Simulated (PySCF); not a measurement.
# C4H9B: core binding energies at several levels of theory, part 2 of 3

PySCF 2.14.0. Atoms count from 0. Earlier steps stand in the parts before.

## Step 6: Core-electron binding energies: PBE, X2C

The job: settings as JSON, then the geometry in Å.

```
{"job": {"kind": "xps", "xc": "PBE"}, "charge": 0, "multiplicity": 1}
C      2.760208     0.530227     0.350016
C      1.701612    -0.100949    -0.187431
B      0.251136     0.264191     0.221424
C     -0.993228    -0.470601    -0.380175
C     -2.373531     0.093991    -0.072789
H      3.796207     0.299850     0.074862
H      2.618789     1.318355     1.098284
H      1.899920    -0.881577    -0.935103
H      0.115241     1.131977     1.064706
H     -0.844267    -0.606569    -1.468538
H     -0.902957    -1.507496     0.012073
H     -2.489292     1.109355    -0.483811
H     -2.540394     0.169335     1.013142
H     -3.184313    -0.523095    -0.490914
```

With the program's defaults for keys left out, this is: delta-SCF UKS PBE, pcX-2 on the ionised atom, pcseg-1 elsewhere, spin-free X2C.

The log of the run:

```text
ground state, core basis on atom 0 (C), 146 functions
  cycle   1  E = -182.35180628  |g| = 5.45e-01
  cycle   2  E = -182.23734489  |g| = 8.32e-01
  cycle   3  E = -182.43458656  |g| = 1.44e-01
  cycle   4  E = -182.43976484  |g| = 5.70e-02
  cycle   5  E = -182.44064024  |g| = 1.15e-02
  cycle   6  E = -182.44067530  |g| = 3.74e-03
  cycle   7  E = -182.44067994  |g| = 8.30e-04
  cycle   8  E = -182.44068089  |g| = 1.97e-04
  E(ground) = -182.44090842 Eh
hole in C 1s of atom 0
  cycle   1  E = -171.21486096  |g| = 1.52e+00
  cycle   2  E = -168.99786931  |g| = 2.31e+00
  cycle   3  E = -171.52924798  |g| = 6.53e-01
  cycle   4  E = -171.67861832  |g| = 4.71e-01
  cycle   5  E = -171.76819208  |g| = 1.93e-01
  cycle   6  E = -171.78537857  |g| = 5.87e-02
  cycle   7  E = -171.78743894  |g| = 8.66e-03
  cycle   8  E = -171.78748532  |g| = 3.47e-03
  cycle   9  E = -171.78749470  |g| = 1.58e-03
  cycle  10  E = -171.78749705  |g| = 5.83e-04
  cycle  11  E = -171.78749777  |g| = 3.58e-04
  E(ion) = -171.78779118 Eh   <S^2> = 0.7764   hole on atom = 1.000   binding energy = 289.886 eV
ground state, core basis on atom 1 (C), 146 functions
  cycle   1  E = -182.44059491  |g| = 7.35e-02
  cycle   2  E = -182.43998376  |g| = 5.06e-02
  cycle   3  E = -182.43922917  |g| = 7.14e-02
  cycle   4  E = -182.44068709  |g| = 6.09e-03
  cycle   5  E = -182.44069678  |g| = 4.34e-04
  E(ground) = -182.44085392 Eh
hole in C 1s of atom 1
  cycle   1  E = -171.24277936  |g| = 1.52e+00
  cycle   2  E = -168.55027216  |g| = 2.38e+00
  cycle   3  E = -171.40105605  |g| = 7.89e-01
  cycle   4  E = -171.71087345  |g| = 4.47e-01
  cycle   5  E = -171.78597080  |g| = 2.03e-01
  cycle   6  E = -171.80492508  |g| = 7.07e-02
  cycle   7  E = -171.80767342  |g| = 1.32e-02
  cycle   8  E = -171.80779748  |g| = 1.95e-03
  cycle   9  E = -171.80780217  |g| = 6.97e-04
  cycle  10  E = -171.80780292  |g| = 3.29e-04
  E(ion) = -171.80795991 Eh   <S^2> = 0.7714   hole on atom = 1.000   binding energy = 289.336 eV
ground state, core basis on atom 2 (B), 146 functions
  cycle   1  E = -182.43357718  |g| = 5.59e-02
  cycle   2  E = -182.43354034  |g| = 1.73e-02
  cycle   3  E = -182.43348559  |g| = 2.24e-02
  cycle   4  E = -182.43360700  |g| = 6.20e-03
  cycle   5  E = -182.43361891  |g| = 8.92e-04
  cycle   6  E = -182.43361917  |g| = 1.67e-04
  E(ground) = -182.43383353 Eh
hole in B 1s of atom 2
  cycle   1  E = -174.86119938  |g| = 1.18e+00
  cycle   2  E = -173.24746505  |g| = 1.99e+00
  cycle   3  E = -175.13664367  |g| = 4.84e-01
  cycle   4  E = -175.16459841  |g| = 4.22e-01
  cycle   5  E = -175.27242102  |g| = 1.41e-01
  cycle   6  E = -175.28665626  |g| = 4.30e-02
  cycle   7  E = -175.28770379  |g| = 1.30e-02
  cycle   8  E = -175.28781696  |g| = 6.03e-03
  cycle   9  E = -175.28783890  |g| = 2.62e-03
  cycle  10  E = -175.28784601  |g| = 1.10e-03
  cycle  11  E = -175.28784786  |g| = 4.93e-04
  E(ion) = -175.28807169 Eh   <S^2> = 0.7969   hole on atom = 1.000   binding energy = 194.446 eV
ground state, core basis on atom 3 (C), 146 functions
  cycle   1  E = -182.43945257  |g| = 7.19e-02
  cycle   2  E = -182.43939121  |g| = 2.01e-02
  cycle   3  E = -182.43923897  |g| = 3.06e-02
  cycle   4  E = -182.43947987  |g| = 7.64e-03
  cycle   5  E = -182.43949806  |g| = 7.33e-04
  cycle   6  E = -182.43949681  |g| = 1.99e-04
  E(ground) = -182.43951058 Eh
hole in C 1s of atom 3
  cycle   1  E = -171.25182088  |g| = 1.53e+00
  cycle   2  E = -170.16982818  |g| = 2.07e+00
  cycle   3  E = -171.69730070  |g| = 4.57e-01
  cycle   4  E = -171.68809444  |g| = 4.26e-01
  cycle   5  E = -171.80830871  |g| = 8.38e-02
  cycle   6  E = -171.81204298  |g| = 3.12e-02
  cycle   7  E = -171.81254695  |g| = 9.16e-03
  cycle   8  E = -171.81258937  |g| = 2.00e-03
  cycle   9  E = -171.81259108  |g| = 6.01e-04
  cycle  10  E = -171.81259183  |g| = 1.88e-04
  E(ion) = -171.81262874 Eh   <S^2> = 0.7603   hole on atom = 1.000   binding energy = 289.172 eV
ground state, core basis on atom 4 (C), 146 functions
  cycle   1  E = -182.43920232  |g| = 7.21e-02
  cycle   2  E = -182.43916004  |g| = 1.89e-02
  cycle   3  E = -182.43909670  |g| = 2.46e-02
  cycle   4  E = -182.43924129  |g| = 2.15e-03
  cycle   5  E = -182.43924191  |g| = 6.86e-04
  cycle   6  E = -182.43924225  |g| = 1.26e-04
  E(ground) = -182.43968079 Eh
hole in C 1s of atom 4
  cycle   1  E = -171.24682906  |g| = 1.52e+00
  cycle   2  E = -170.35335139  |g| = 1.98e+00
  cycle   3  E = -171.74405534  |g| = 3.40e-01
  cycle   4  E = -171.77289989  |g| = 1.97e-01
  cycle   5  E = -171.79179733  |g| = 9.29e-02
  cycle   6  E = -171.79635885  |g| = 3.81e-02
  cycle   7  E = -171.79716029  |g| = 5.12e-03
  cycle   8  E = -171.79717309  |g| = 1.80e-03
  cycle   9  E = -171.79717558  |g| = 3.88e-04
  E(ion) = -171.79746699 Eh   <S^2> = 0.7605   hole on atom = 1.000   binding energy = 289.589 eV
```

Wall time 19 s (1 thread of Arm Neoverse V1, shared host); peak memory 0.54 GiB.

Binding energies by hole, beside the orbital energy of the ground state; the difference holds orbital relaxation and, for a density functional, its self-interaction error:

| hole | stands for | environment | ΔSCF (eV) | −ε (eV) | ⟨S²⟩ |
| --- | --- | --- | --- | --- | --- |
| C1s on C0 | C0 | terminal =CH2 carbon | 289.89 | 269.6 | 0.776 |
| C1s on C1 | C1 | alkene CH | 289.34 | 268.8 | 0.771 |
| B1s on B2 | B2 | boron bonded to 2 C, H | 194.45 | 176.7 | 0.797 |
| C1s on C3 | C3 | sp3 CH2 bonded to B | 289.17 | 268.5 | 0.760 |
| C1s on C4 | C4 | methyl carbon | 289.59 | 268.7 | 0.760 |

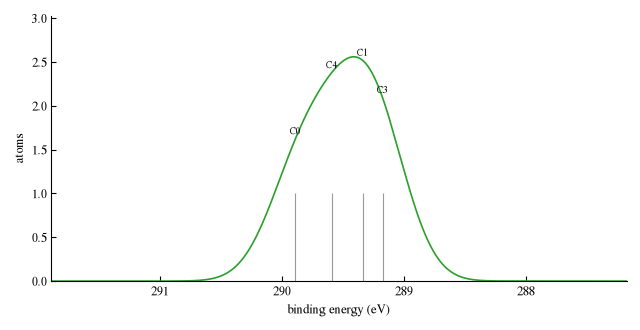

The C1s photoelectron lines, weighted by the number of atoms. Lines are broadened to a width of 0.60 eV (Gaussian).

## Step 7: Core-electron binding energies: HF, X2C

The job, as its differences from that of step 6:

```diff
@@ -1,2 +1,2 @@
-{"job": {"kind": "xps", "xc": "PBE"}, "charge": 0, "multiplicity": 1}
+{"job": {"kind": "xps", "xc": "HF"}, "charge": 0, "multiplicity": 1}
 C      2.760208     0.530227     0.350016
```

With the program's defaults for keys left out, this is: delta-SCF UKS HF, pcX-2 on the ionised atom, pcseg-1 elsewhere, spin-free X2C.

The log of the run:

```text
ground state, core basis on atom 0 (C), 146 functions
  cycle   1  E = -181.35663767  |g| = 3.69e-01
  cycle   2  E = -181.40895668  |g| = 1.08e-01
  cycle   3  E = -181.41313617  |g| = 4.53e-02
  cycle   4  E = -181.41371388  |g| = 6.61e-03
  cycle   5  E = -181.41373163  |g| = 1.75e-03
  cycle   6  E = -181.41373358  |g| = 6.53e-04
  cycle   7  E = -181.41373381  |g| = 2.12e-04
  E(ground) = -181.41373381 Eh
hole in C 1s of atom 0
  cycle   1  E = -170.15809055  |g| = 1.48e+00
  cycle   2  E = -170.46757631  |g| = 8.86e-01
  cycle   3  E = -170.72653150  |g| = 1.27e-01
  cycle   4  E = -170.73539467  |g| = 3.96e-02
  cycle   5  E = -170.73690861  |g| = 2.38e-02
  cycle   6  E = -170.73871707  |g| = 1.70e-02
  cycle   7  E = -170.74017613  |g| = 1.41e-02
  cycle   8  E = -170.74159420  |g| = 1.04e-02
  cycle   9  E = -170.74270714  |g| = 4.15e-03
  cycle  10  E = -170.74277522  |g| = 1.30e-03
  cycle  11  E = -170.74278212  |g| = 4.88e-04
  E(ion) = -170.74278212 Eh   <S^2> = 1.0233   hole on atom = 1.000   binding energy = 290.371 eV
ground state, core basis on atom 1 (C), 146 functions
  cycle   1  E = -181.41438305  |g| = 2.48e-02
  cycle   2  E = -181.41443596  |g| = 4.42e-03
  cycle   3  E = -181.41444052  |g| = 2.71e-03
  cycle   4  E = -181.41444227  |g| = 3.71e-04
  E(ground) = -181.41444227 Eh
hole in C 1s of atom 1
  cycle   1  E = -170.19957465  |g| = 1.49e+00
  cycle   2  E = -170.51799584  |g| = 8.53e-01
  cycle   3  E = -170.75907835  |g| = 1.26e-01
  cycle   4  E = -170.76660914  |g| = 3.29e-02
  cycle   5  E = -170.76762948  |g| = 1.96e-02
  cycle   6  E = -170.76876284  |g| = 1.34e-02
  cycle   7  E = -170.76969721  |g| = 9.79e-03
  cycle   8  E = -170.77034657  |g| = 6.32e-03
  cycle   9  E = -170.77070813  |g| = 2.54e-03
  cycle  10  E = -170.77074646  |g| = 7.62e-04
  cycle  11  E = -170.77074797  |g| = 2.99e-04
  E(ion) = -170.77074797 Eh   <S^2> = 0.9086   hole on atom = 1.000   binding energy = 289.630 eV
ground state, core basis on atom 2 (B), 146 functions
  cycle   1  E = -181.40590979  |g| = 2.32e-02
  cycle   2  E = -181.40597783  |g| = 4.16e-03
  cycle   3  E = -181.40598291  |g| = 1.78e-03
  cycle   4  E = -181.40598379  |g| = 3.35e-04
  E(ground) = -181.40598379 Eh
hole in B 1s of atom 2
  cycle   1  E = -173.81775435  |g| = 1.15e+00
  cycle   2  E = -174.05457357  |g| = 5.90e-01
  cycle   3  E = -174.21100614  |g| = 1.59e-01
  cycle   4  E = -174.22435021  |g| = 2.97e-02
  cycle   5  E = -174.22529731  |g| = 1.47e-02
  cycle   6  E = -174.22582439  |g| = 8.37e-03
  cycle   7  E = -174.22610793  |g| = 6.26e-03
  cycle   8  E = -174.22630269  |g| = 5.74e-03
  cycle   9  E = -174.22654386  |g| = 5.66e-03
  cycle  10  E = -174.22667206  |g| = 5.63e-03
  cycle  11  E = -174.22698122  |g| = 5.60e-03
  cycle  12  E = -174.22788125  |g| = 5.28e-03
  cycle  13  E = -174.22850902  |g| = 2.98e-03
  cycle  14  E = -174.22858950  |g| = 1.90e-03
  cycle  15  E = -174.22850124  |g| = 6.14e-03
  cycle  16  E = -174.22857254  |g| = 2.01e-03
  cycle  17  E = -174.22851743  |g| = 5.33e-03
  cycle  18  E = -174.22861438  |g| = 2.24e-03
  cycle  19  E = -174.22863216  |g| = 4.17e-04
  E(ion) = -174.22863216 Eh   <S^2> = 1.0973   hole on atom = 1.000   binding energy = 195.306 eV
ground state, core basis on atom 3 (C), 146 functions
  cycle   1  E = -181.41353637  |g| = 2.55e-02
  cycle   2  E = -181.41360234  |g| = 3.55e-03
  cycle   3  E = -181.41360576  |g| = 1.37e-03
  cycle   4  E = -181.41360631  |g| = 2.86e-04
  E(ground) = -181.41360631 Eh
hole in C 1s of atom 3
  cycle   1  E = -170.21012129  |g| = 1.50e+00
  cycle   2  E = -170.56804879  |g| = 7.65e-01
  cycle   3  E = -170.76189696  |g| = 1.05e-01
  cycle   4  E = -170.76661920  |g| = 2.14e-02
  cycle   5  E = -170.76716985  |g| = 1.34e-02
  cycle   6  E = -170.76751116  |g| = 7.13e-03
  cycle   7  E = -170.76763268  |g| = 2.33e-03
  cycle   8  E = -170.76764201  |g| = 8.80e-04
  cycle   9  E = -170.76764346  |g| = 4.24e-04
  E(ion) = -170.76764346 Eh   <S^2> = 0.7838   hole on atom = 1.000   binding energy = 289.691 eV
ground state, core basis on atom 4 (C), 146 functions
  cycle   1  E = -181.41286341  |g| = 2.30e-02
  cycle   2  E = -181.41290323  |g| = 3.49e-03
  cycle   3  E = -181.41290581  |g| = 1.34e-03
  cycle   4  E = -181.41290628  |g| = 1.62e-04
  E(ground) = -181.41290628 Eh
hole in C 1s of atom 4
  cycle   1  E = -170.19627864  |g| = 1.49e+00
  cycle   2  E = -170.56072476  |g| = 7.42e-01
  cycle   3  E = -170.73997950  |g| = 9.97e-02
  cycle   4  E = -170.74425026  |g| = 2.12e-02
  cycle   5  E = -170.74485929  |g| = 1.43e-02
  cycle   6  E = -170.74523059  |g| = 7.71e-03
  cycle   7  E = -170.74537202  |g| = 2.34e-03
  cycle   8  E = -170.74538472  |g| = 8.17e-04
  cycle   9  E = -170.74538563  |g| = 2.99e-04
  E(ion) = -170.74538563 Eh   <S^2> = 0.7866   hole on atom = 1.000   binding energy = 290.278 eV
```

It took 18 s on 1 thread of Arm Neoverse V1, shared host; peak memory 0.54 GiB.

The holes in one table. −ε is the ground-state orbital energy:

| hole | stands for | environment | ΔSCF (eV) | −ε (eV) | ⟨S²⟩ |
| --- | --- | --- | --- | --- | --- |
| C1s on C0 | C0 | terminal =CH2 carbon | 290.37 (doubtful) | 306.3 | 1.023 |
| C1s on C1 | C1 | alkene CH | 289.63 (doubtful) | 305.2 | 0.909 |
| B1s on B2 | B2 | boron bonded to 2 C, H | 195.31 (doubtful) | 206.5 | 1.097 |
| C1s on C3 | C3 | sp3 CH2 bonded to B | 289.69 | 304.9 | 0.784 |
| C1s on C4 | C4 | methyl carbon | 290.28 | 305.2 | 0.787 |

Doubtful: the ion did not converge, its hole moved, or its ⟨S²⟩ is well above 0.75.

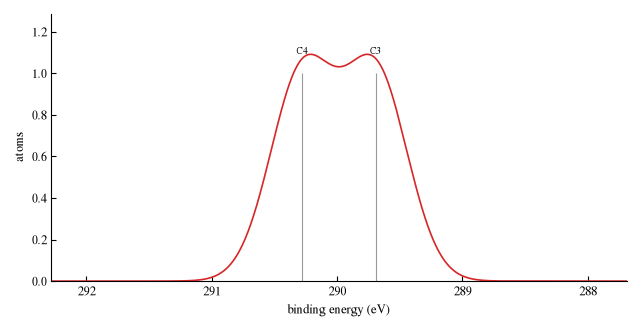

The C1s photoelectron lines, weighted by the number of atoms. Only 2 of the 4 C atoms are covered by sound results. Lines are broadened to a width of 0.60 eV (Gaussian).

## Step 8: Core-electron binding energies: SCAN, X2C

The job, as its differences from that of step 7:

```diff
@@ -1,2 +1,2 @@
-{"job": {"kind": "xps", "xc": "HF"}, "charge": 0, "multiplicity": 1}
+{"job": {"kind": "xps", "basis": "pcX-1"}, "charge": 0, "multiplicity": 1}
 C      2.760208     0.530227     0.350016
```

Method: delta-SCF UKS SCAN, pcX-1 on the ionised atom, pcseg-1 elsewhere, spin-free X2C.

The log of the run:

```text
ground state, core basis on atom 0 (C), 125 functions
  cycle   1  E = -182.50652113  |g| = 5.20e-01
  cycle   2  E = -182.44956498  |g| = 6.76e-01
  cycle   3  E = -182.58044650  |g| = 1.27e-01
  cycle   4  E = -182.58455151  |g| = 4.91e-02
  cycle   5  E = -182.58521133  |g| = 9.04e-03
  cycle   6  E = -182.58522786  |g| = 4.34e-03
  cycle   7  E = -182.58523205  |g| = 7.67e-04
  cycle   8  E = -182.58523140  |g| = 3.31e-04
  E(ground) = -182.59423064 Eh
hole in C 1s of atom 0
  cycle   1  E = -171.32442720  |g| = 1.50e+00
  cycle   2  E = -169.49808585  |g| = 2.07e+00
  cycle   3  E = -171.66320015  |g| = 6.27e-01
  cycle   4  E = -171.83845478  |g| = 3.52e-01
  cycle   5  E = -171.88746296  |g| = 1.71e-01
  cycle   6  E = -171.90086216  |g| = 4.40e-02
  cycle   7  E = -171.90208697  |g| = 9.50e-03
  cycle   8  E = -171.90216910  |g| = 4.15e-03
  cycle   9  E = -171.90219667  |g| = 2.68e-03
  cycle  10  E = -171.90220781  |g| = 1.49e-03
  cycle  11  E = -171.90221268  |g| = 7.11e-04
  cycle  12  E = -171.90221370  |g| = 3.96e-04
  E(ion) = -171.91043172 Eh   <S^2> = 0.8032   hole on atom = 1.000   binding energy = 290.721 eV
ground state, core basis on atom 1 (C), 125 functions
  cycle   1  E = -182.58463058  |g| = 5.76e-02
  cycle   2  E = -182.58142298  |g| = 1.20e-01
  cycle   3  E = -182.58542024  |g| = 8.58e-03
  cycle   4  E = -182.58544505  |g| = 3.87e-03
  cycle   5  E = -182.58544814  |g| = 9.40e-04
  cycle   6  E = -182.58544883  |g| = 2.38e-04
  E(ground) = -182.59462114 Eh
hole in C 1s of atom 1
  cycle   1  E = -171.35636682  |g| = 1.50e+00
  cycle   2  E = -169.10258060  |g| = 2.12e+00
  cycle   3  E = -171.54596420  |g| = 7.60e-01
  cycle   4  E = -171.86602723  |g| = 3.43e-01
  cycle   5  E = -171.90971430  |g| = 1.69e-01
  cycle   6  E = -171.92386081  |g| = 4.84e-02
  cycle   7  E = -171.92517734  |g| = 1.00e-02
  cycle   8  E = -171.92526473  |g| = 3.41e-03
  cycle   9  E = -171.92528986  |g| = 1.96e-03
  cycle  10  E = -171.92529825  |g| = 1.36e-03
  cycle  11  E = -171.92530140  |g| = 5.36e-04
  cycle  12  E = -171.92530190  |g| = 1.91e-04
  E(ion) = -171.93338200 Eh   <S^2> = 0.7921   hole on atom = 1.000   binding energy = 290.107 eV
ground state, core basis on atom 2 (B), 125 functions
  cycle   1  E = -182.58254263  |g| = 3.76e-02
  cycle   2  E = -182.58169021  |g| = 6.35e-02
  cycle   3  E = -182.58279273  |g| = 1.20e-02
  cycle   4  E = -182.58282772  |g| = 5.74e-03
  cycle   5  E = -182.58283876  |g| = 4.67e-04
  E(ground) = -182.59278390 Eh
hole in B 1s of atom 2
  cycle   1  E = -174.99154924  |g| = 1.16e+00
  cycle   2  E = -173.67314020  |g| = 1.79e+00
  cycle   3  E = -175.23492993  |g| = 5.07e-01
  cycle   4  E = -175.34346981  |g| = 3.03e-01
  cycle   5  E = -175.40018319  |g| = 1.01e-01
  cycle   6  E = -175.40693826  |g| = 3.74e-02
  cycle   7  E = -175.40770440  |g| = 1.35e-02
  cycle   8  E = -175.40783060  |g| = 7.37e-03
  cycle   9  E = -175.40787845  |g| = 3.22e-03
  cycle  10  E = -175.40789930  |g| = 2.19e-03
  cycle  11  E = -175.40791116  |g| = 9.59e-04
  cycle  12  E = -175.40791327  |g| = 4.28e-04
  E(ion) = -175.41867987 Eh   <S^2> = 0.8229   hole on atom = 1.000   binding energy = 195.217 eV
ground state, core basis on atom 3 (C), 125 functions
  cycle   1  E = -182.58494715  |g| = 3.02e-02
  cycle   2  E = -182.58480779  |g| = 3.56e-02
  cycle   3  E = -182.58511192  |g| = 4.98e-03
  cycle   4  E = -182.58511220  |g| = 4.76e-03
  cycle   5  E = -182.58511818  |g| = 8.35e-04
  cycle   6  E = -182.58511813  |g| = 1.36e-04
  E(ground) = -182.59399094 Eh
hole in C 1s of atom 3
  cycle   1  E = -171.36700710  |g| = 1.51e+00
  cycle   2  E = -170.69345390  |g| = 1.78e+00
  cycle   3  E = -171.84395590  |g| = 4.11e-01
  cycle   4  E = -171.86287206  |g| = 3.18e-01
  cycle   5  E = -171.92836024  |g| = 6.86e-02
  cycle   6  E = -171.93111861  |g| = 2.54e-02
  cycle   7  E = -171.93145393  |g| = 6.15e-03
  cycle   8  E = -171.93147831  |g| = 2.35e-03
  cycle   9  E = -171.93148078  |g| = 8.76e-04
  cycle  10  E = -171.93148202  |g| = 3.85e-04
  E(ion) = -171.93888760 Eh   <S^2> = 0.7659   hole on atom = 1.000   binding energy = 289.940 eV
ground state, core basis on atom 4 (C), 125 functions
  cycle   1  E = -182.58428372  |g| = 4.40e-02
  cycle   2  E = -182.58398211  |g| = 5.46e-02
  cycle   3  E = -182.58471347  |g| = 3.64e-03
  cycle   4  E = -182.58470796  |g| = 5.10e-03
  cycle   5  E = -182.58471722  |g| = 6.73e-04
  cycle   6  E = -182.58471702  |g| = 1.45e-04
  E(ground) = -182.59364109 Eh
hole in C 1s of atom 4
  cycle   1  E = -171.35975508  |g| = 1.50e+00
  cycle   2  E = -170.84460521  |g| = 1.69e+00
  cycle   3  E = -171.87456380  |g| = 3.11e-01
  cycle   4  E = -171.90751176  |g| = 9.88e-02
  cycle   5  E = -171.91048942  |g| = 6.98e-02
  cycle   6  E = -171.91332415  |g| = 2.22e-02
  cycle   7  E = -171.91360270  |g| = 4.27e-03
  cycle   8  E = -171.91361543  |g| = 1.78e-03
  cycle   9  E = -171.91361832  |g| = 7.70e-04
  cycle  10  E = -171.91361859  |g| = 3.08e-04
  E(ion) = -171.92178002 Eh   <S^2> = 0.7672   hole on atom = 1.000   binding energy = 290.396 eV
```

Run time: 26 s. Hardware: 1 thread of Arm Neoverse V1, shared host; peak memory 0.54 GiB.

The holes in one table. −ε is the ground-state orbital energy:

| hole | stands for | environment | ΔSCF (eV) | −ε (eV) | ⟨S²⟩ |
| --- | --- | --- | --- | --- | --- |
| C1s on C0 | C0 | terminal =CH2 carbon | 290.72 | 274.0 | 0.803 |
| C1s on C1 | C1 | alkene CH | 290.11 | 273.2 | 0.792 |
| B1s on B2 | B2 | boron bonded to 2 C, H | 195.22 | 179.6 | 0.823 |
| C1s on C3 | C3 | sp3 CH2 bonded to B | 289.94 | 272.9 | 0.766 |
| C1s on C4 | C4 | methyl carbon | 290.40 | 273.1 | 0.767 |

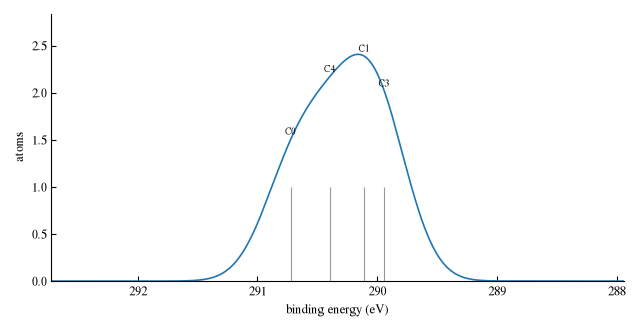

The C1s photoelectron lines, weighted by the number of atoms. Lines are broadened to a width of 0.60 eV (Gaussian).

(Continued in part 3 of 3.)
